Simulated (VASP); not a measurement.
**Geometry relaxation, with input and output: Al (part 1 of 2)**

System: Al (slab, 18 atoms in the cell).
Method: Kohn-Sham DFT of a periodic cell, PBE with D3(BJ), VASP PAW PBE potentials, recommended, no spin polarisation (VASP 6.6.1).

It belongs to a series of runs on one base structure; here: start relaxed.

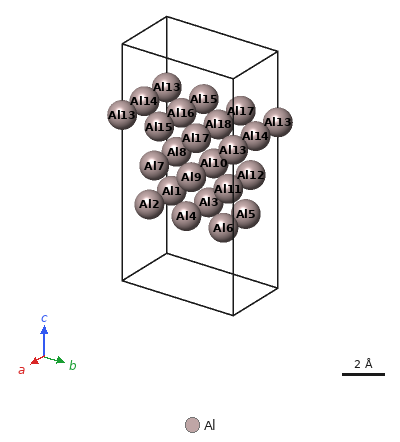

**Figure 1.** The starting structure (spheres-only view of the cell of the calculation, with the vacuum cut short, seen slightly off an axis; atoms are numbered from 1 in the order of the input).

INCAR:
```
PREC = Accurate
ENCUT = 520
EDIFF = 1E-6
ISMEAR = -1
SIGMA = 0.05
LREAL = Auto
LASPH = True
NELM = 60
ALGO = Fast
ISIF = 2
LWAVE = False
LCHARG = False
GGA = PE
IVDW = 12
IBRION = 2
NSW = 45
EDIFFG = -0.08
```

KPOINTS:
```
Automatic mesh
0
Gamma
  3 2 1
```

POSCAR:
```
Al
1.0
    5.7275650000      0.0000000000      0.0000000000
    4.2956740000      7.4403250000      0.0000000000
    0.0000000000      0.0000000000     17.6765370000
Al
18
Selective dynamics
Direct
    0.1666667000      0.1111111000      0.0565722000  F F F
    0.6666667000      0.1111111000      0.0565722000  F F F
    0.1666667000      0.4444444000      0.0565722000  F F F
    0.6666667000      0.4444444000      0.0565722000  F F F
    0.1666667000      0.7777778000      0.0565722000  F F F
    0.6666667000      0.7777778000      0.0565722000  F F F
   -0.1666667000      0.2222222000      0.1888531000  T T T
    0.3333333000      0.2222222000      0.1888531000  T T T
   -0.1666667000      0.5555556000      0.1888531000  T T T
    0.3333333000      0.5555556000      0.1888531000  T T T
   -0.1666667000      0.8888889000      0.1888531000  T T T
    0.3333333000      0.8888889000      0.1888531000  T T T
    0.0000000000      0.0000000000      0.3211340000  T T T
    0.5000000000      0.0000000000      0.3211340000  T T T
    0.0000000000      0.3333333000      0.3211340000  T T T
    0.5000000000      0.3333333000      0.3211340000  T T T
    0.0000000000      0.6666667000      0.3211340000  T T T
    0.5000000000      0.6666667000      0.3211340000  T T T
```

Machine: 1 thread of AMD EPYC (Zen 3), 1656 GiB of memory available, shared host.

Command:
```bash
cat potpaw_PBE.64/Al/POTCAR > POTCAR
mpirun -np 1 vasp_std > vasp.out
```

OSZICAR:
```
N       E                     dE             d eps       ncg     rms          rms(c)
DAV:   1     0.176547530397E+03    0.17655E+03   -0.16797E+04   296   0.105E+03
DAV:   2    -0.528572376686E+02   -0.22940E+03   -0.22114E+03   382   0.166E+02
DAV:   3    -0.660053840022E+02   -0.13148E+02   -0.12811E+02   376   0.384E+01
DAV:   4    -0.665970699080E+02   -0.59169E+00   -0.58922E+00   520   0.942E+00
DAV:   5    -0.666091131839E+02   -0.12043E-01   -0.12042E-01   454   0.143E+00    0.629E+00
RMM:   6    -0.639292513695E+02    0.26799E+01   -0.72867E+00   301   0.412E+00    0.339E+00
RMM:   7    -0.635893035539E+02    0.33995E+00   -0.12296E+00   308   0.294E+00    0.158E+00
RMM:   8    -0.634788594864E+02    0.11044E+00   -0.40156E-01   316   0.188E+00    0.503E-01
RMM:   9    -0.634611813211E+02    0.17678E-01   -0.12335E-01   343   0.106E+00    0.262E-01
RMM:  10    -0.634573474261E+02    0.38339E-02   -0.23204E-02   345   0.532E-01    0.161E-01
RMM:  11    -0.634524966453E+02    0.48508E-02   -0.12011E-02   306   0.341E-01    0.894E-02
RMM:  12    -0.634525564188E+02   -0.59773E-04   -0.30803E-03   360   0.190E-01    0.624E-02
RMM:  13    -0.634545717757E+02   -0.20154E-02   -0.60085E-03   323   0.173E-01    0.541E-02
RMM:  14    -0.634554045768E+02   -0.83280E-03   -0.11713E-03   302   0.994E-02    0.249E-02
RMM:  15    -0.634563656282E+02   -0.96105E-03   -0.50576E-04   330   0.579E-02    0.177E-02
RMM:  16    -0.634580698502E+02   -0.17042E-02   -0.21965E-04   305   0.412E-02    0.544E-03
RMM:  17    -0.634582991023E+02   -0.22925E-03   -0.48218E-05   314   0.226E-02    0.937E-03
RMM:  18    -0.634584213801E+02   -0.12228E-03   -0.16694E-05   255   0.121E-02    0.645E-03
RMM:  19    -0.634584394334E+02   -0.18053E-04   -0.10514E-05   248   0.883E-03    0.360E-03
RMM:  20    -0.634584441105E+02   -0.46771E-05   -0.28760E-06   228   0.567E-03    0.235E-03
RMM:  21    -0.634584443485E+02   -0.23803E-06   -0.43663E-07   180   0.359E-03
   1 F= -.67550505E+02 E0= -.67475695E+02  d E =-.675505E+02
```

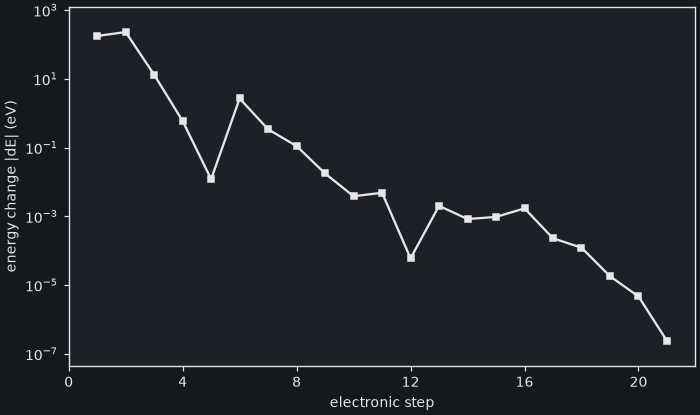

**Figure 2.** Convergence of the self-consistent field: energy change |dE| against the electronic step. It takes 21 electronic steps. The density is held fixed in the first few steps, and dE rises again when its update begins.

Parts of OUTCAR:
```
PREC = Accurate
   ENCUT = 520
   EDIFF = 1E-6
   ISMEAR = -1
   LREAL = Auto
   LASPH = True
   NELM = 60
   ISIF = 2
   GGA = PE
   IVDW = 12
   IBRION = 2
   NSW = 45
   EDIFFG = -0.08
 IVDW          = 12
 VDW_S6        =  1.00000000  s6, scaling of the dipole-dipole dispersion
 VDW_S8        =  0.78750002  s8, scaling of the dipole-quadrupole dispersion
 VDW_A1        =  0.42890000  a1, scaling of the critical radii
 VDW_A2        =  4.44070005  a2, offset of the critical radii
 VDW_RADIUS    = 50.20216178  two-body interaction cutoff (in Angstroms)
 VDW_CNRADIUS  = 21.16708996  CN, coordination number cutoff (in Angstroms)

 ion  position               nearest neighbor table
   1  0.167  0.111  0.057-   8 2.86  12 2.86   3 2.86   5 2.86   6 2.86   4 2.86   7 2.86   2 2.86
                             2 2.86
   2  0.667  0.111  0.057-   7 2.86  11 2.86   4 2.86   6 2.86   5 2.86   3 2.86   8 2.86   1 2.86
                             1 2.86
   3  0.167  0.444  0.057-   8 2.86   1 2.86   2 2.86   9 2.86  10 2.86   4 2.86   4 2.86   6 2.86
                             5 2.86
   4  0.667  0.444  0.057-   7 2.86   2 2.86   1 2.86  10 2.86   9 2.86   3 2.86   3 2.86   5 2.86
                             6 2.86
   5  0.167  0.778  0.057-  12 2.86  10 2.86   1 2.86   2 2.86  11 2.86   6 2.86   6 2.86   4 2.86
                             3 2.86
   6  0.667  0.778  0.057-  11 2.86   9 2.86   2 2.86   1 2.86  12 2.86   5 2.86   5 2.86   3 2.86
                             4 2.86
   7  0.833  0.222  0.189-   2 2.86  13 2.86   4 2.86  16 2.86  11 2.86  15 2.86  12 2.86   1 2.86
                             8 2.86   8 2.86  10 2.86   9 2.86
   8  0.333  0.222  0.189-   1 2.86  14 2.86   3 2.86  15 2.86  12 2.86  16 2.86  11 2.86   2 2.86
                             7 2.86   7 2.86   9 2.86  10 2.86
   9  0.833  0.556  0.189-   6 2.86  18 2.86  11 2.86  17 2.86  12 2.86   3 2.86   4 2.86  15 2.86
                            10 2.86  10 2.86   8 2.86   7 2.86
  10  0.333  0.556  0.189-   5 2.86  17 2.86  12 2.86  18 2.86  11 2.86   4 2.86   3 2.86  16 2.86
                             9 2.86   9 2.86   7 2.86   8 2.86
  11  0.833  0.889  0.189-   6 2.86  17 2.86   2 2.86  14 2.86   7 2.86   9 2.86  13 2.86  10 2.86
                             8 2.86   5 2.86  12 2.86  12 2.86
  12  0.333  0.889  0.189-   5 2.86  18 2.86   1 2.86  13 2.86   8 2.86  10 2.86  14 2.86   9 2.86
                             7 2.86   6 2.86  11 2.86  11 2.86
  13  0.000  0.000  0.321-   7 2.86  12 2.86  15 2.86  17 2.86  11 2.86  18 2.86  16 2.86  14 2.86
                            14 2.86
  14  0.500  0.000  0.321-   8 2.86  11 2.86  16 2.86  18 2.86  12 2.86  17 2.86  15 2.86  13 2.86
                            13 2.86
  15  0.000  0.333  0.321-   8 2.86  13 2.86   7 2.86  14 2.86   9 2.86  16 2.86  16 2.86  18 2.86
                            17 2.86
  16  0.500  0.333  0.321-   7 2.86  14 2.86   8 2.86  13 2.86  10 2.86  15 2.86  15 2.86  17 2.86
                            18 2.86
  17  0.000  0.667  0.321-  11 2.86  10 2.86  13 2.86   9 2.86  14 2.86  18 2.86  18 2.86  16 2.86
                            15 2.86
  18  0.500  0.667  0.321-  12 2.86   9 2.86  14 2.86  10 2.86  13 2.86  17 2.86  17 2.86  15 2.86
                            16 2.86

  LATTYP: Found a simple monoclinic cell.
 ALAT       =     5.7275650000
 B/A-ratio  =     3.0862219809
 C/A-ratio  =     1.3228756151
 COS(beta)  =    -0.1889822093

  Lattice vectors:

 A1 = (   5.7275650000,   0.0000000000,   0.0000000000)
 A2 = (   0.0000000000,   0.0000000000, -17.6765370000)
 A3 = (  -1.4318910000,   7.4403250000,   0.0000000000)

Analysis of symmetry for initial positions (statically):
=====================================================================
 Subroutine PRICEL returns following result:

  LATTYP: Found a hexagonal cell.
 ALAT       =     2.8637822011
 C/A-ratio  =     6.1724446060

  Lattice vectors:

 A1 = (  -1.4318911901,  -2.4801080853,   0.0000000000)
 A2 = (   2.8637825000,   0.0000000000,   0.0000000000)
 A3 = (   0.0000000000,   0.0000000000,  17.6765370000)

   6 primitive cells build up your supercell.

 Routine SETGRP: Setting up the symmetry group for a
 simple monoclinic supercell.

 Subroutine GETGRP returns: Found  2 space group operations
 (whereof  1 operations were pure point group operations)
 out of a pool of  4 trial point group operations.

The static configuration has the point symmetry C_1 .
 The point group associated with its full space group is S_2 .

Analysis of symmetry for dynamics (positions and initial velocities):
=====================================================================
 Subroutine PRICEL returns following result:

  LATTYP: Found a hexagonal cell.
 ALAT       =     2.8637822011
 C/A-ratio  =     6.1724446060

  Lattice vectors:

 A1 = (  -1.4318911901,  -2.4801080853,   0.0000000000)
 A2 = (   2.8637825000,   0.0000000000,   0.0000000000)
 A3 = (   0.0000000000,   0.0000000000,  17.6765370000)

   6 primitive cells build up your supercell.

 Routine SETGRP: Setting up the symmetry group for a
 simple monoclinic supercell.

 Subroutine GETGRP returns: Found  2 space group operations
 (whereof  1 operations were pure point group operations)
 out of a pool of  4 trial point group operations.

The dynamic configuration has the point symmetry C_1 .
 The point group associated with its full space group is S_2 .

Analysis of constrained symmetry for selective dynamics:
=====================================================================
 Subroutine PRICEL returns following result:

  LATTYP: Found a hexagonal cell.
 ALAT       =     2.8637822011
 C/A-ratio  =     6.1724446060

  Lattice vectors:

 A1 = (  -1.4318911901,  -2.4801080853,   0.0000000000)
 A2 = (   2.8637825000,   0.0000000000,   0.0000000000)
 A3 = (   0.0000000000,   0.0000000000,  17.6765370000)

   6 primitive cells build up your supercell.

 Routine SETGRP: Setting up the symmetry group for a
 simple monoclinic supercell.

 Subroutine GETGRP returns: Found  1 space group operations
 (whereof  1 operations were pure point group operations)
 out of a pool of  4 trial point group operations.

The constrained configuration has the point symmetry C_1 .

 Subroutine INISYM returns: Found  1 space group operations
 (whereof  1 operations are pure point group operations),
 and found     6 'primitive' translations

----------------------------------------------------------------------------------------

                                     Primitive cell

  volume of cell :     125.5474

  direct lattice vectors                    reciprocal lattice vectors
    -1.431891190 -2.480108085  0.000000000     0.000000000 -0.403208234  0.000000000
     2.863782500  0.000000000  0.000000000     0.349188530 -0.201604108  0.000000000
     0.000000000  0.000000000 17.676537000     0.000000000  0.000000000  0.056572167

  length of vectors
     2.863782201  2.863782500 17.676537000     0.403208234  0.403208191  0.056572167

  position of ions in fractional coordinates (direct lattice)
     0.666666667  0.333333400  0.056572200
     0.333333333  0.666666600  0.188853100
     0.000000000  0.000000000  0.321134000

  ion indices of the primitive-cell ions
   primitive index   ion index
                 1           1
                 2           8
                 3          13

----------------------------------------------------------------------------------------

 KPOINTS: Automatic mesh

Automatic generation of k-mesh.
 Grid dimensions read from file:
 generate k-points for:    3    2    1

 Generating k-lattice:

  Cartesian coordinates                     Fractional coordinates (reciprocal lattice)
     0.058198088 -0.033600685  0.000000000     0.333333333  0.000000000  0.000000000
     0.000000000  0.067201366  0.000000000     0.000000000  0.500000000  0.000000000
     0.000000000  0.000000000  0.056572167     0.000000000  0.000000000  1.000000000

  Length of vectors
     0.067201365  0.067201366  0.056572167

  Shift w.r.t. Gamma in fractional coordinates (k-lattice)
     0.000000000  0.000000000  0.000000000

 -----------------------------------------------------------------------------
|                                                                             |
|           W    W    AA    RRRRR   N    N  II  N    N   GGGG   !!!           |
|           W    W   A  A   R    R  NN   N  II  NN   N  G    G  !!!           |
|           W    W  A    A  R    R  N N  N  II  N N  N  G       !!!           |
|           W WW W  AAAAAA  RRRRR   N  N N  II  N  N N  G  GGG   !            |
|           WW  WW  A    A  R   R   N   NN  II  N   NN  G    G                |
|           W    W  A    A  R    R  N    N  II  N    N   GGGG   !!!           |
|                                                                             |
|     Your reciprocal lattice and k-lattice belong to different lattice       |
|     classes:                                                                |
|                                                                             |
|        The reciprocal lattice is simple monoclinic,                         |
|        whereas your k-lattice is hexagonal.                                 |
|                                                                             |
|     Results are often still useful ...                                      |
|                                                                             |
 -----------------------------------------------------------------------------

 Subroutine IBZKPT returns following result:
 ===========================================

 Found      4 irreducible k-points:

 Following reciprocal coordinates:
            Coordinates               Weight
  0.000000  0.000000  0.000000      1.000000
  0.333333  0.000000  0.000000      2.000000
  0.000000  0.500000  0.000000      1.000000
  0.333333  0.500000  0.000000      2.000000
```

The PBE+D3(BJ) relaxation behind this (18 atoms in its input) took 7.5 min of wall time on one MPI rank of AMD EPYC 7R13 (Zen 3). The machine was shared, so the time is rough.
